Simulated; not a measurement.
System: PaTe, space group Cmcm (No. 63) (cell built by us, not taken from a database).

Structure:
```
CELL_PARAMETERS angstrom
1.90160 -5.82726 0.00000
1.90160 5.82726 0.00000
0.00000 0.00000 5.20983
ATOMIC_POSITIONS crystal
Pa 0.87373 0.12627 0.25000
Pa 0.12627 0.87373 0.75000
Te 0.60249 0.39751 0.25000
Te 0.39751 0.60249 0.75000
```

Method: plane-wave density functional theory, PAW datasets, Gaussian smearing 0.05 eV: magnetic starts at the geometry given; energies counted from the first row's state on a like mesh; signs (u up, d down) over the magnetic atoms in order. Level: PBE, collinear spin, no spin-orbit coupling. Hubbard U_eff: Pa 2 eV.

- PAW set: soft_2
- wave cutoff: 420 eV
- k mesh of first row: 8×8×6

Describe the result: the energy relative to the first start of each magnetic start. The cases: ferromagnetic (signs uu); no spin polarisation.

Among these starts the lowest is ferromagnetic (signs uu); no spin polarisation is 208 meV/atom higher.

```
          magnetic start  energy relative to the first start (meV/atom)  largest moment (μB)  pressure (GPa)
ferromagnetic (signs uu)                                              0                1.058           -0.01
    no spin polarisation                                            208                0.000           -5.02
```

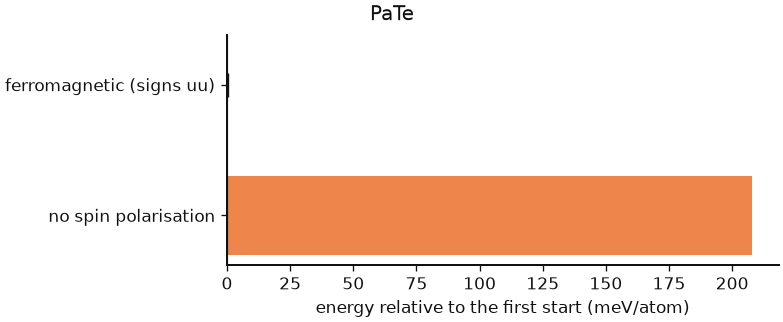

Wall times with 4 atoms in the input, where recorded: PBE+U single point, 27 s; PBE+U fixed-volume relaxation, 84 s. They ran on 2 threads of Arm Neoverse V2. Launch command: `dft run input.yaml --threads 2 --pin off --max-ram 3072MiB --backend cpu --events-out ev --progress --plain --runs-dir out`. The times give a sense of scale, and aren't a controlled comparison. The hosts were shared, and the program was a development build.
